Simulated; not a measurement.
# W(100) / 2 × (2 Mo(100), 2 W(100)) / W(100): do interface resistances add?

Aim: resistance against the number of bilayers, first W(100) / 2 × (2 Mo(100), 2 W(100)) / W(100).

Program: an electronic-structure code. Level of theory: plane-wave DFT, PBE, PAW files; ballistic transport by layer matching (Landauer), zero bias. Results are calculated unless marked as measured.

## (1) Starting point

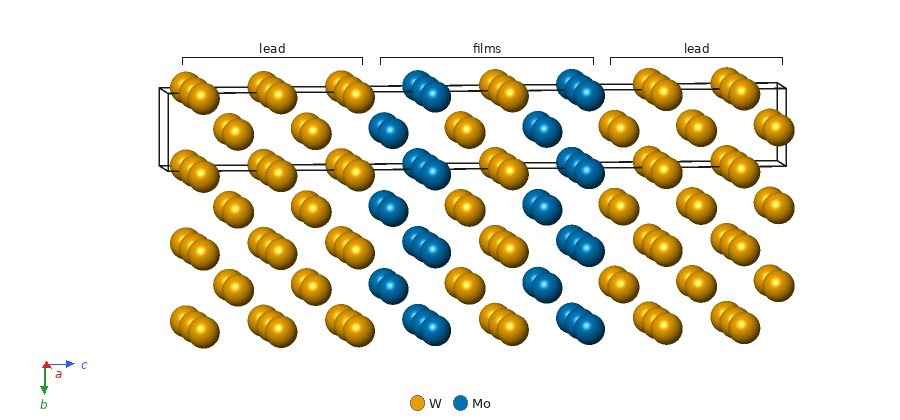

Start, viewed from the side, with the c axis across the page; tungsten orange, molybdenum blue. 2×3×1 cells are drawn. Some periodic images of atoms are drawn too.

The cell holds 16 atoms: 12 W and 4 Mo. Cell: a = 3.165 Å, b = 3.165 Å, c = 25.212 Å, α = 90.0°, β = 90.0°, γ = 90.0°. It derives from W and Mo. Regions: lead, 10 atoms (10 W); films, 6 atoms (4 Mo and 2 W). The structure is stacked along c, and the current runs across the ab planes.

Structure file:

```cif
data_structure
_symmetry_space_group_name_H-M 'P 1'
_symmetry_Int_Tables_number 1
_cell_length_a 3.1648
_cell_length_b 3.1648
_cell_length_c 25.2122
_cell_angle_alpha 90.000
_cell_angle_beta 90.000
_cell_angle_gamma 90.000
_cell_volume 252.52
loop_
_atom_site_label
_atom_site_type_symbol
_atom_site_fract_x
_atom_site_fract_y
_atom_site_fract_z
_atom_site_occupancy
W1 W 0.00000 0.00000 0.03138 1
W2 W 0.50000 0.50000 0.09414 1
W3 W 0.00000 0.00000 0.15691 1
W4 W 0.50000 0.50000 0.21967 1
W5 W 0.00000 0.00000 0.28243 1
Mo6 Mo 0.50000 0.50000 0.34467 1
Mo7 Mo 0.00000 0.00000 0.40638 1
W8 W 0.50000 0.50000 0.46862 1
W9 W 0.00000 0.00000 0.53138 1
Mo10 Mo 0.50000 0.50000 0.59362 1
Mo11 Mo 0.00000 0.00000 0.65533 1
W12 W 0.50000 0.50000 0.71757 1
W13 W 0.00000 0.00000 0.78033 1
W14 W 0.50000 0.50000 0.84309 1
W15 W 0.00000 0.00000 0.90586 1
W16 W 0.50000 0.50000 0.96862 1
```

## (2) With 2 films

The film is laid into the lead at the lead's in-plane lattice, and the cell closes on the lead's own image. The mesh across the current, 24×24, is finer than the density's, because channels open and close sharply across the zone. Energies from -1 to 1 eV in steps of 0.036 eV cover the slope of the Fermi function at 300 K, so the program can form a conductance.

input.yaml

```yaml
crystal:
  lattice:
    - [3.1648, 0.0, 0.0]
    - [0.0, 3.1648, 0.0]
    - [0.0, 0.0, 25.2121995564]
  atoms:
    - { symbol: W, position: [0.0, 0.0, 0.0313816333] }
    - { symbol: W, position: [0.5, 0.5, 0.0941448998] }
    - { symbol: W, position: [0.0, 0.0, 0.1569081663] }
    - { symbol: W, position: [0.5, 0.5, 0.2196714328] }
    - { symbol: W, position: [0.0, 0.0, 0.2824346993] }
    - { symbol: Mo, position: [0.5, 0.5, 0.3446714328] }
    - { symbol: Mo, position: [0.0, 0.0, 0.4063816333] }
    - { symbol: W, position: [0.5, 0.5, 0.4686183667] }
    - { symbol: W, position: [0.0, 0.0, 0.5313816333] }
    - { symbol: Mo, position: [0.5, 0.5, 0.5936183667] }
    - { symbol: Mo, position: [0.0, 0.0, 0.6553285672] }
    - { symbol: W, position: [0.5, 0.5, 0.7175653007] }
    - { symbol: W, position: [0.0, 0.0, 0.7803285672] }
    - { symbol: W, position: [0.5, 0.5, 0.8430918337] }
    - { symbol: W, position: [0.0, 0.0, 0.9058551002] }
    - { symbol: W, position: [0.5, 0.5, 0.9686183667] }
kpoints:
  mp_grid: { grid: [12, 12, 1] }
hamiltonian:
  xc: pbe
scf:
  occupations: { method: fermi_dirac, width: 0.1 }
output:
  transmission: { leads: [[0, 1]], kmesh: [24, 24], e_range: [-1.0, 1.0], de: 0.036 }
  write_potential: true
  write_density: true
  volumetric_format: npy
  elf: true
```

On the command line:

```bash
dft run input.yaml --threads 4 --pin off --max-ram 8192MiB --backend cpu --events-out ev --progress --plain --runs-dir out
```

Numbers of over 12 decimals in the logs are rounded to 6 here.

Log:

```text
Engine: dft, aarch64-unknown-linux-gnu
Pseudopotentials: kind: paw
Pseudopotential: W, paw, valence charge 14, recommended cutoff 420 eV (normal), W.paw
Pseudopotential: Mo, paw, valence charge 14, recommended cutoff 420 eV (normal), Mo.paw
Functional definition: PBE
  parameter kappa = 0.804
  parameter beta = 0.066725
  exchange = pbe_x(kappa = kappa, mu = beta*pi^2/3)
  correlation = pbe_c(beta = beta)
Crystal: 16 atoms, lattice volume = 252.524 Å³
Basis set: ecut = 420 eV, 4973 PW (Γ)
Bands: 135, of which v1, the nominal top of the filled ones, is band 112 counted from 1 (111 counted from 0)
Symmetry: 16 space group operations
Space group: P4/nmm (ITA 129), of the structure as read, at distance tolerance 6.3e-5 Å
k-points: 28 of 144
Non-local potential: W, projectors of the file, l = 0: 3, l = 1: 2, l = 2: 2, l = 3: 1
Non-local potential: Mo, projectors of the file, l = 0: 3, l = 1: 2, l = 2: 2, l = 3: 1
PAW form: soft (Blöchl's): semilocal exchange-correlation on the pseudo side does not see the compensation charge
PAW one-centre angular grid: W, 590 points (default); XC on 64 Gauss nodes
PAW one-centre angular grid: Mo, 590 points (default); XC on 64 Gauss nodes
Initial density: superposition of atomic densities (neutral atoms: chi_scale 0, normalization atom), corrected by the library's trained network
Initial wavefunctions: pseudopotential atomic-orbital guess
Functional: x = pbe(κ = 0.804, μ = 0.219515), c = pbe(β = 0.066725)
SCF iter   1: F=—  HF=-144442.045037 eV  |F-HF|=—  |Δ(HF+E_count)|=         —  Δρ=2.97e-3  dr2=6.18e-1  ethr=1.77e-3  ⟨swp⟩=4.3  Hψ=13844  notcnv=0
preconditioner: auto → Kerker (q_TF=auto, 2.674 Å⁻¹)  [metal: Δε(μ)=0.023 eV  Ē_g=4.945 eV  σ=0.100 eV  W_gap=0.06  n_scr=80 (ndim 8)  ℏωp=22.9 eV  f_vac=0.000  D(μ)=8.16/eV (n_scr^D=62)]
SCF iter   2: F=—  HF=-144442.037781 eV  |F-HF|=—  |Δ(HF+E_count)|=   7.26e-3  Δρ=1.77e-3  dr2=3.04e-1  ethr=2.76e-4  ⟨swp⟩=1.0  Hψ=4368  notcnv=0
SCF iter   3: F=—  HF=-144442.033274 eV  |F-HF|=—  |Δ(HF+E_count)|=   4.51e-3  Δρ=3.72e-4  dr2=8.82e-3  ethr=1.36e-4  ⟨swp⟩=1.0  Hψ=3779  notcnv=0
SCF iter   4: F=—  HF=-144442.033102 eV  |F-HF|=—  |Δ(HF+E_count)|=   1.72e-4  Δρ=8.01e-5  dr2=2.80e-4  ethr=3.94e-6  ⟨swp⟩=1.0  Hψ=3779  notcnv=0
SCF iter   5: F=—  HF=-144442.033091 eV  |F-HF|=—  |Δ(HF+E_count)|=   1.09e-5  Δρ=2.88e-5  dr2=1.59e-5  ethr=1.25e-7  ⟨swp⟩=1.7  Hψ=4035  notcnv=0
SCF iter   6: F=—  HF=-144442.033263 eV  |F-HF|=—  |Δ(HF+E_count)|=   1.72e-4  Δρ=6.09e-6  dr2=2.18e-7  ethr=7.08e-9  ⟨swp⟩=1.9  Hψ=4690  notcnv=0
SCF iter   7: F=-144442.033263 eV  HF=-144442.033263 eV  |F-HF|=3.33e-8  |Δ(HF+E_count)|=   3.37e-8  Δρ=1.26e-6  dr2=3.50e-8  ethr=4.46e-11  ⟨swp⟩=5.6  Hψ=9312  notcnv=0
SCF 1 converged in 7 iterations: F = -144442.033263 eV  dr2 = 3.50e-8
  greatest PAW one-centre occupation: 1.000 electrons in one spin orbital (limit 2), on the W atom at site 8 (counted from 0), in its partial waves of l = 0
transmission: 465 of 4641 steps passed
transmission: 929 of 4641 steps passed
[...]
transmission: 4641 of 4641 steps passed
SCF converged after 7 iterations
Free energy (F): -144442.033263 eV
Harris-Foulkes:  -144442.033263 eV  (|F-HF|=3.33e-8)
Internal energy: -144441.762349 eV  (E = F + TS)
E sigma→0 (E₀):  -144441.897806 eV
Entropy (-TS):   -0.270915 eV (-16.932 meV/atom)
Fermi energy:    22.276958 eV
--- Per-component energies (eV) ---
  E_band       = -1190.054451
  E_kinetic    = 7168.959484
  E_local      = -10318.910797  (includes V_loc(G=0)·N_el)
  E_nonlocal   = 574.872177
  E_hartree    = 3622.651021
  E_xc         = -3940.296811
  E_vxc        = -3785.642441  (∫ρ·V_xc dr)
  E_paw        = -115554.385646  (= ΣΔE_a)
  E_vpaw       = -2074.634449  (= ΣTr[D̂ρ^β])
  E_aug_tail   = -0.000529  (compensation charges beyond the density's cutoff)
  E_ewald      = -25994.651248
  E_smearing   = -0.270915  (= −TS)
  E_closure    = 0.000000  (closes the sum)
  Σ components = -144442.033263   (vs F -144442.033263, Δ=0.00e0)
--- Band table (eV; the first three rows and the last of 28) ---
  k-point 0: bands = [... 108 lower, 21.5840, 21.6871, 21.6871, 21.6965, 21.7056, 21.7056, 22.4347, 22.4451, ... 19 higher]
  k-point 1: bands = [... 108 lower, 21.8458, 21.8470, 21.9730, 21.9905, 22.0718, 22.1349, 22.1405, 22.1476, ... 19 higher]
  k-point 2: bands = [... 108 lower, 21.9343, 21.9366, 22.4481, 22.4642, 22.4672, 22.5280, 22.5830, 22.5894, ... 19 higher]
  k-point 27: bands = [... 108 lower, 22.5613, 22.5613, 23.2269, 23.2269, 24.0348, 24.0348, 24.1551, 24.1551, ... 19 higher]
--- Transmission ---
  basis      : 89 plane waves across, 51 finite elements along
  points     : 91, standing for a mesh of 24 x 24
  filling    : by the input's occupations and mesh, since the crystals that have channels conduct as metals do. If one of these is a semiconductor, that mesh has misplaced its level
  energies   : 56 from -1.000000 to 0.980000 eV about the Fermi level, 0.036000 eV apart; the leads are filled to 0.000000 eV, and channels, transmission and decay are at 0.008000 eV
  crystal 0  : W1, at the sites [0, 1], period 1.5824 Å, over 15.82 Å; its Hamiltonian steps by up to 1.3 meV
    offset         : up to 0.0000 Å between an atom of the period and one for which it stands
    filled         : 25.0 meV under the level at which it is neutral
    channels       : 1.232639e0 a spin
    conductance    : 9.5071e14 S/m² at 300 K; may be off by some 0.0 % by where its bands' edges are placed, 6.7 % from the k-mesh, 2.0 % from the distance to neutral
    slowest decay  : 0.0228 /Å at (0.2917, 0.2500)
  junction   : crystal 0 to crystal 0, 0.70 to 24.33 Å
    transmission   : 1.124604e0 a spin
    conductance    : 8.6783e14 S/m² at 300 K (9.1584e14 on every other point, 8.6650e14 on every other energy)
    error estimate : 0.2 % from the energy spacing and 0.2 % from band edges of the leads and from resonances (wavevectors taken as independent; lower de), 6.6 % from the k-mesh, 95.6 % from the steps of its leads' Hamiltonians or their offsets (lay more layers), 1.8 % from the distance to neutral
    resistance     : 1.0082e-4 Ω µm² beyond half of each lead's own
```

Run time: 5.1 min. Hardware: 4 threads of Arm Neoverse V2, shared host; peak memory 1.3 GiB.

Numbers from this step:

```
free energy                                                                : -144442.0333 eV
energy at zero smearing                                                    : -144441.8978 eV
Fermi energy                                                               : 22.28 eV
cell area                                                                  : 10.02 Å²
step of the lead's potential                                               : 1.3 meV
ballistic conductance of the lead                                          : 9.51e14 S/m²
estimated errors of the lead's conductance                                 : 0, 6.7, 2 % (band edges, k-mesh, distance from neutral)
lead conductance per cell                                                  : 1.229 G₀
conductance of the junction                                                : 8.68e14 S/m²
junction conductance per cell                                              : 1.122 G₀
estimated errors of the junction's conductance                             : 0.2, 0.2, 6.6, 95.6, 1.8 % (energy step, band edges, k-mesh, leads' steps, distance from neutral)
area resistance that the stack adds (contact term taken off, spin by spin) : 0.1008 fΩ m²
```

Per spin. The transmission, zone mean by energy, zero at the Fermi level:

| energy (eV) | transmission, zone mean |
| --- | --- |
| -1.000 | 1.23 |
| -0.784 | 1.19 |
| -0.604 | 1.11 |
| -0.388 | 1.06 |
| -0.208 | 1.12 |
| 0.008 | 1.12 |
| 0.188 | 1.32 |
| 0.404 | 1.60 |
| 0.584 | 1.67 |
| 0.800 | 1.87 |

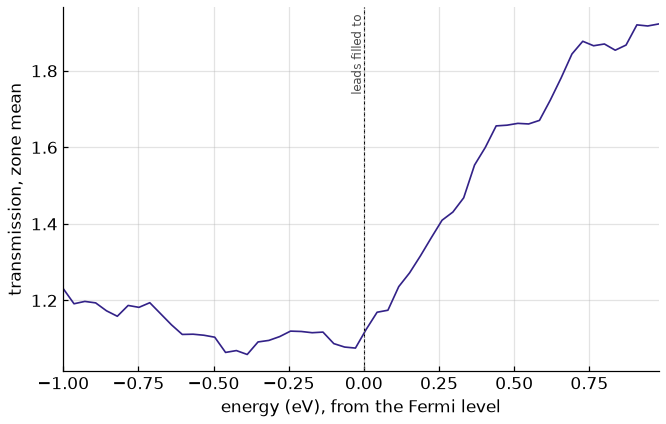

Transmission, zone mean, plotted against energy.

Per spin. Table of open channels, zone mean, lead by energy, zero at the Fermi level:

| energy (eV) | open channels, zone mean, lead |
| --- | --- |
| -1.000 | 1.32 |
| -0.892 | 1.27 |
| -0.784 | 1.29 |
| -0.712 | 1.29 |
| -0.604 | 1.17 |
| -0.496 | 1.20 |
| -0.388 | 1.18 |
| -0.316 | 1.16 |
| -0.208 | 1.19 |
| -0.100 | 1.16 |
| 0.008 | 1.23 |
| 0.116 | 1.33 |
| 0.188 | 1.42 |
| 0.296 | 1.61 |
| 0.404 | 1.83 |
| 0.512 | 1.86 |
| 0.584 | 1.89 |
| 0.692 | 2.12 |
| 0.800 | 2.15 |
| 0.908 | 2.25 |

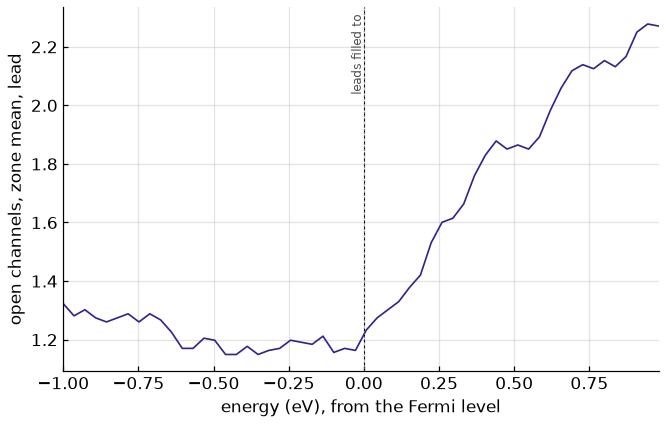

Open channels, zone mean, lead against energy.

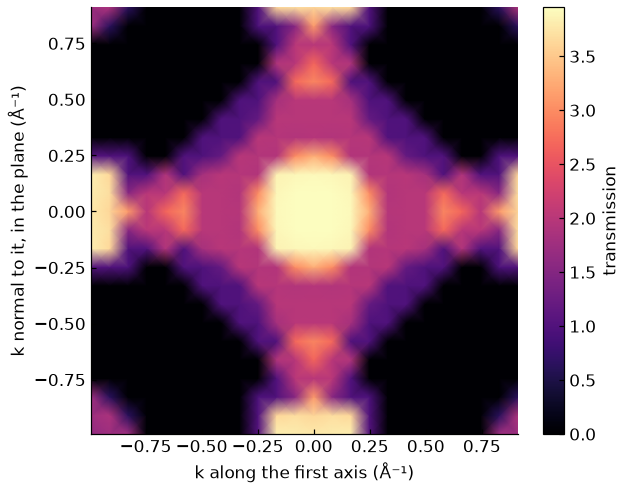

Transmission over k1 and k2. At 0.0080 eV from the Fermi level.

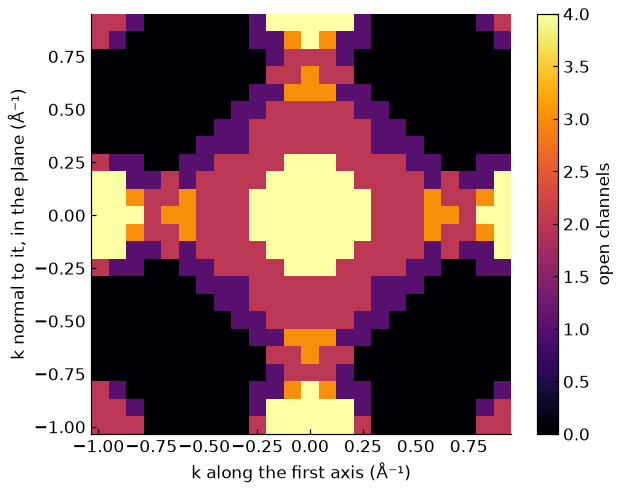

Open channels over k1 and k2. At 0.0080 eV from the Fermi level.

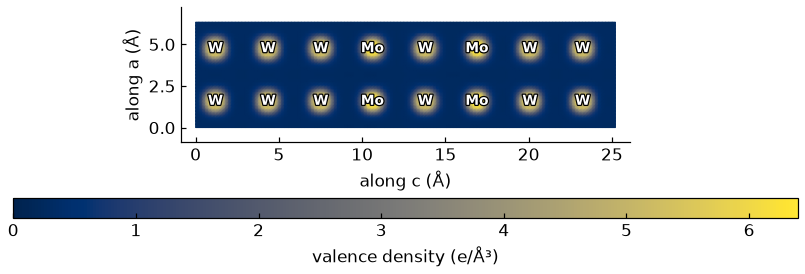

Valence density in the ca plane at fractional y = 0.000, with atoms of W and Mo within 0.2 Å of it. It is the smooth field of the valence electrons, not physical close to the nuclei. The map starts off the cell's origin, so that atoms lie inside it.

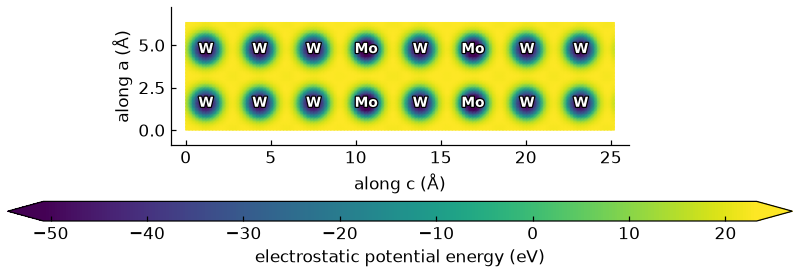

Electrostatic potential energy in the ca plane at fractional y = 0.000, with atoms of W and Mo within 0.2 Å of it. With pseudopotentials it is smooth inside the atoms' cores, unlike the true potential. The map starts off the cell's origin, so that atoms lie inside it.

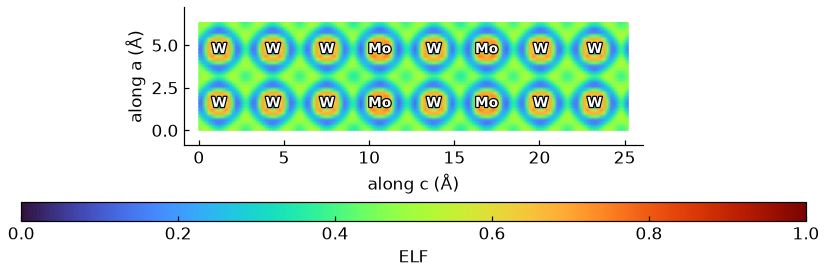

ELF in the ca plane at fractional y = 0.000, with atoms of W and Mo within 0.2 Å of it. It is the smooth field of the valence electrons, not physical close to the nuclei. The map starts off the cell's origin, so that atoms lie inside it.

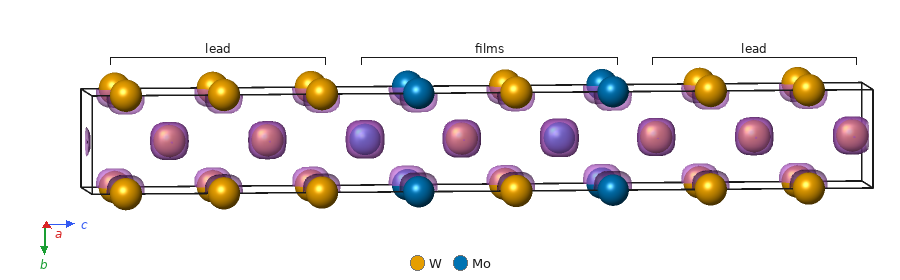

Surface of ELF = 0.68.

The lead's potential steps by 1.3 meV from period to period, small in itself. The program estimates the junction's conductance to 6.6 % from the k-mesh, 1.8 % from the leads' distance from neutral and 96 % from their steps; more lead layers would test the latter.

By hand: 1/G − 1/G_lead = 1/0.8678 − 1/0.9507 = 0.100 fΩ m² with G in 10¹⁵ S/m².

## (3) With 3 films, bilayers 3

The stack now holds 3 films; the k-mesh follows the cell, and the energies span -0.27 to 0.27 eV.

System of this step: W(100) / 3 × (2 Mo(100), 2 W(100)) / W(100). The cell holds 20 atoms: 14 W and 6 Mo. Cell: a = 3.165 Å, b = 3.165 Å, c = 31.489 Å, α = 90.0°, β = 90.0°, γ = 90.0°. It derives from W and Mo. Regions: lead, 10 atoms (10 W); films, 10 atoms (6 Mo and 4 W). The structure is stacked along c, and the current runs across the ab planes.

input.yaml

```yaml
crystal:
  lattice:
    - [3.1648, 0.0, 0.0]
    - [0.0, 3.1648, 0.0]
    - [0.0, 0.0, 31.4886993345]
  atoms:
    - { symbol: W, position: [0.0, 0.0, 0.0251264745] }
    - { symbol: W, position: [0.5, 0.5, 0.0753794234] }
    - { symbol: W, position: [0.0, 0.0, 0.1256323724] }
    - { symbol: W, position: [0.5, 0.5, 0.1758853213] }
    - { symbol: W, position: [0.0, 0.0, 0.2261382703] }
    - { symbol: Mo, position: [0.5, 0.5, 0.2759696376] }
    - { symbol: Mo, position: [0.0, 0.0, 0.3253794234] }
    - { symbol: W, position: [0.5, 0.5, 0.3752107908] }
    - { symbol: W, position: [0.0, 0.0, 0.4254637397] }
    - { symbol: Mo, position: [0.5, 0.5, 0.4752951071] }
    - { symbol: Mo, position: [0.0, 0.0, 0.5247048929] }
    - { symbol: W, position: [0.5, 0.5, 0.5745362603] }
    - { symbol: W, position: [0.0, 0.0, 0.6247892092] }
    - { symbol: Mo, position: [0.5, 0.5, 0.6746205766] }
    - { symbol: Mo, position: [0.0, 0.0, 0.7240303624] }
    - { symbol: W, position: [0.5, 0.5, 0.7738617297] }
    - { symbol: W, position: [0.0, 0.0, 0.8241146787] }
    - { symbol: W, position: [0.5, 0.5, 0.8743676276] }
    - { symbol: W, position: [0.0, 0.0, 0.9246205766] }
    - { symbol: W, position: [0.5, 0.5, 0.9748735255] }
kpoints:
  mp_grid: { grid: [12, 12, 1] }
hamiltonian:
  xc: pbe
scf:
  occupations: { method: fermi_dirac, width: 0.1 }
output:
  transmission:
    leads: [[0, 1]]
    kmesh: [24, 24]
    e_range: [-0.27, 0.27]
    de: 0.036
  write_potential: true
  write_density: true
  volumetric_format: npy
```

Log:

```text
[...]
Crystal: 20 atoms, lattice volume = 315.390 Å³
Basis set: ecut = 420 eV, 6209 PW (Γ)
Bands: 168, of which v1, the nominal top of the filled ones, is band 140 counted from 1 (139 counted from 0)
Symmetry: 16 space group operations
[...]
k-points: 28 of 144
[...]
--- Transmission ---
  basis      : 89 plane waves across, 63 finite elements along
  points     : 91, standing for a mesh of 24 x 24
[...]
filled         : 36.7 meV under the level at which it is neutral
    channels       : 1.232639e0 a spin
[...]
slowest decay  : 0.0237 /Å at (0.2917, 0.2500)
  junction   : crystal 0 to crystal 0, 0.70 to 30.60 Å
    transmission   : 1.134829e0 a spin
[...]
resistance     : 9.4594e-5 Ω µm² beyond half of each lead's own
[key lines of the parts left out:]
SCF converged after 7 iterations
Free energy (F): -175123.736396 eV
Fermi energy:    22.198239 eV
```

It took 2.5 min on 4 threads; peak memory 1.9 GiB.

This step gave:

- free energy: -175123.7364 eV
- energy at zero smearing: -175123.5600 eV
- Fermi energy: 22.20 eV
- ballistic conductance of the lead: 9.42e14 S/m²
- estimated errors of the lead's conductance: 0, 6.6, 3 % (band edges, k-mesh, distance from neutral)
- lead conductance per cell: 1.218 G₀
- conductance of the junction: 8.65e14 S/m²
- junction conductance per cell: 1.118 G₀
- estimated errors of the junction's conductance: 0.3, 0.2, 6.4, 0.4, 2.2 % (energy step, band edges, k-mesh, leads' steps, distance from neutral)
- area resistance that the stack adds (contact term taken off, spin by spin): 0.09459 fΩ m²

Per spin. The transmission, zone mean by energy, zero at the Fermi level:

| energy (eV) | transmission, zone mean |
| --- | --- |
| -0.270 | 1.10 |
| -0.234 | 1.10 |
| -0.198 | 1.12 |
| -0.162 | 1.12 |
| -0.126 | 1.11 |
| -0.090 | 1.09 |
| -0.054 | 1.07 |
| -0.018 | 1.08 |
| 0.018 | 1.13 |
| 0.054 | 1.14 |
| 0.090 | 1.18 |
| 0.126 | 1.22 |
| 0.162 | 1.25 |
| 0.198 | 1.28 |
| 0.234 | 1.36 |
| 0.270 | 1.40 |

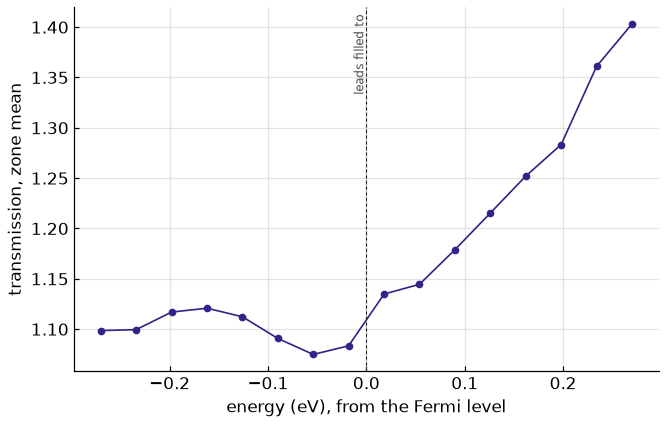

Transmission, zone mean against energy.

The conductance of the junction is 8.6e14 S/m², 0.33 % under the 8.7e14 S/m² of the last finished run, within the error estimates, leads' steps apart, of 6.6 and 6.4 %.

(Continued in part 2 of 2.)

[Logs are printed without paths, hosts, clocks, repeated set-up lines and the standing remarks that a program may print on its own settings, such as how far it seeks lower states.]

[Hosts, paths, dates, database ids (printed as entryN), source tags and the programs' standing remarks are cut or masked in the printed files.]
